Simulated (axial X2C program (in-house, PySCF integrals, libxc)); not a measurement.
**Relativistic diatomic calculation, with input and output: AtSc⁺**

System: AtSc⁺, single determinant with Ω = 1/2.
Method: PBE0, two-component X2C with atomic mean-field Coulomb and Gaunt terms, At dyall-cv3z, Sc dyall-cv3z (cores contracted) (axial X2C program (in-house, PySCF integrals, libxc)).

**Input file**
```
{"zs": [85, 21], "q": 1, "bas": ["dyall-cv3z", "dyall-cv3z"], "levels": ["PBE0", "HF", "M06"], "cc": true, "r0": 2.95, "thr": -1.0, "nmax": 90, "npts": 10, "nst": 2, "ntry": 6}
```

The line is the task of a batch: nuclear charges, charge, bases, the levels to run, a first guess of the distance and further settings. This report covers PBE0 with spin-orbit coupling. The log is that of the reference distance 2.645 Å.

The run was one of a batch that the task file lists, launched with:
```bash
python <driver script> task.json out
```

**The program's output**
```
two-component X2C + atomic mean field  PBE0
basis functions 279  fitting functions 1505  grid points 5801
iter        total energy     max residual
   1     -23645.569927269     1.90e+01
   2     -23648.408908358     3.04e-02
   3     -23648.405554451     3.04e-02
   4     -23648.423369310     7.34e-03
   5     -23648.423999108     5.96e-03
   6     -23648.424745523     3.18e-04
   7     -23648.424751629     1.66e-04
   8     -23648.424753482     1.26e-04
   9     -23648.424754464     6.84e-05
  10     -23648.424755116     3.78e-05
  11     -23648.424755214     2.85e-05
  12     -23648.424755259     1.90e-05
  13     -23648.424755285     8.91e-06
  14     -23648.424755293     1.63e-06
  15     -23648.424755293     3.19e-07
converged
one-electron -32947.37851449  Coulomb 9425.05405726  exact exchange -113.24876582  xc functional -346.83748807  nuclear repulsion 357.11959225  atomic mean-field constant -23.13363641
```

**The points of the curve**

```
R (Å)    E (hartree)  dipole (D; origin at the first atom, positive when the second is positive)  highest filled (eV)  lowest empty (eV)
2.486  −23648.419707                                                                       12.20               −10.65              −7.75
2.566  −23648.423735                                                                       12.76               −10.71              −7.83
2.645  −23648.424755                                                                       13.32               −10.77              −7.91
2.738  −23648.423147                                                                       13.96               −10.84              −7.99
2.830  −23648.419433                                                                       14.58               −10.88              −8.07
```

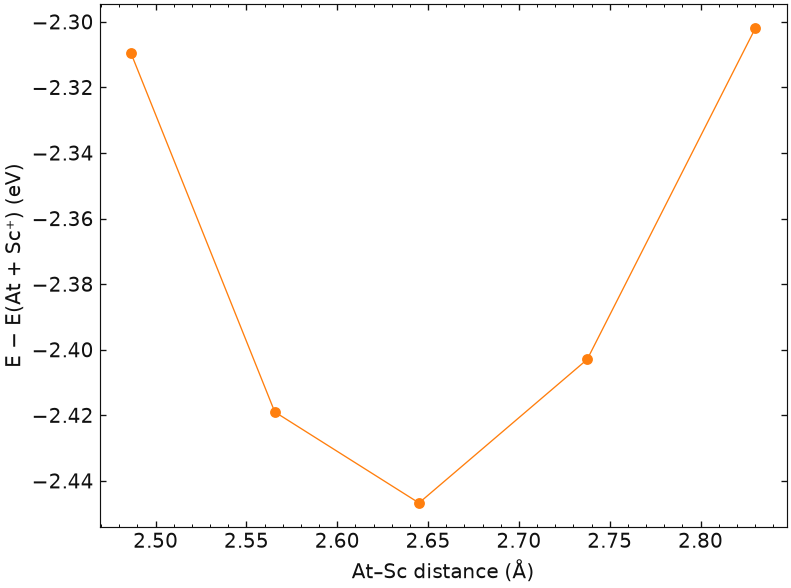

*Energy at 5 bond lengths, for one set of occupations held fixed; the line joins the points.*

A polynomial of degree 3 through 5 points gives rₑ = 2.637 Å, ωₑ = 269.7 cm⁻¹ and Bₑ = 0.06546 cm⁻¹. The minimum lies 2.45 eV below At + Sc⁺, each computed as one determinant at the same level.

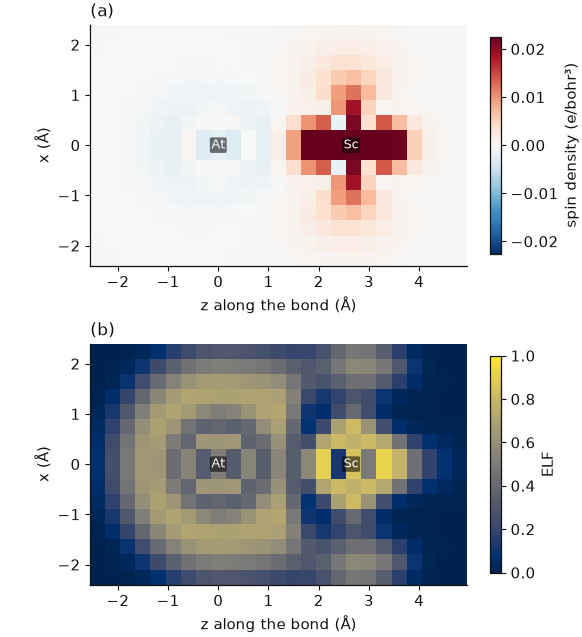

*(a) spin density; (b) electron localisation function, in a plane that holds the axis, at 2.65 Å, on points 0.3 Å apart (one half computed, the other mirrored); the structure near the nuclei is finer than these points.*

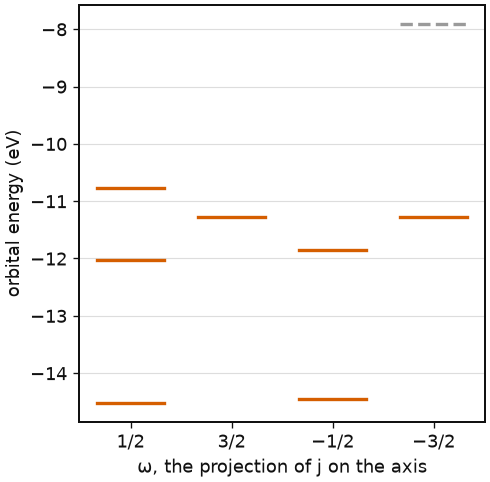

*Orbital energies near the frontier at 2.65 Å, filled (solid) and empty (dashed).*

The highest filled spinor (1/2; 54 % Sc d, 36 % Sc s) lies at −10.77 eV, the lowest empty one (−3/2; 100 % Sc d) at −7.91 eV.

**Results in brief**

- outcome: converged
- bond length rₑ: 2.637 Å
- ωₑ: 269.7 cm⁻¹
- energy at the minimum: −23648.42476 hartree
- depth below the fragments: 2.45 eV
- hardware: 1 thread of Arm Neoverse V2, 24 GiB of memory available, shared host
- wall time: 12 s

**Notes**

Limits: 5 of the 10 points asked for were kept.
